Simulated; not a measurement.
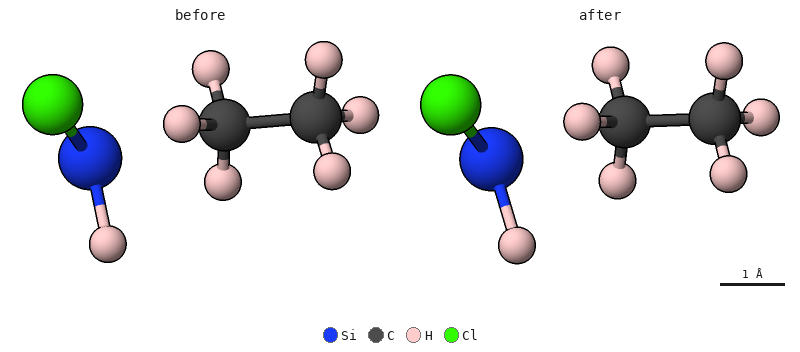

The structure of C2H7ClSi before (left) and after (right) a constrained relaxation, at one scale.

A ball-and-stick model, seen from a free direction.

The reaction that was planned forms C2–H4 and breaks Si1–C2, Si1–H4 (atoms numbered from 1 in input order).

Level of theory: RKS PBE0-D4/def2-SVP.

The input:
```yaml
crystal:
  periodic: [false, false, false]
  atoms:
    - {symbol: Si, position_ang: [-1.270100, 0.662600, 1.561300]}
    - {symbol: C, position_ang: [0.353900, 0.350500, 0.126700]}
    - {symbol: C, position_ang: [1.011400, -0.293800, -1.113700]}
    - {symbol: H, position_ang: [-0.560500, -0.642800, 0.417100]}
    - {symbol: H, position_ang: [-2.283400, 0.867600, 0.503300]}
    - {symbol: Cl, position_ang: [-1.882400, -1.348100, 2.064700]}
    - {symbol: H, position_ang: [-0.009300, 1.315100, -0.190500]}
    - {symbol: H, position_ang: [1.105200, 0.429100, 0.899400]}
    - {symbol: H, position_ang: [1.441000, -1.262400, -0.871800]}
    - {symbol: H, position_ang: [0.285900, -0.426900, -1.912900]}
    - {symbol: H, position_ang: [1.808300, 0.349000, -1.483600]}
basis:
  gaussian: {orbitals: def2-SVP}
hamiltonian: {xc: pbe0, dispersion: d4}
relax: {f_tol: 0.08, max_steps: 120, escape_saddle: false, constraints: [{distance: [1, 3]}, {distance: [0, 1]}, {distance: [0, 3]}]}
```

### Summarise the run.

The optimiser took 4 steps. The largest move after the best rigid fit is that of H5, 0.16 Å. By element the largest moves are H 0.16 Å, C 0.05 Å, Cl 0.03 Å, Si 0.03 Å. Some distances before and after: Si1–H7 2.255 → 2.153 Å, Si1–H5 1.479 → 1.540 Å, Si1–Cl6 2.161 → 2.190 Å, C2–H7 1.078 → 1.104 Å. Bond angles that change, for instance: H4–C2–H7 118.8° → 115.0°, C3–C2–H8 108.0° → 111.0°, C3–C2–H7 106.3° → 108.8°.

Time and hardware: the PBE0-D4/def2-SVP run behind this (11 atoms in its input) took 6 s of wall time on 4 threads (processor not recorded). The program was a development build.
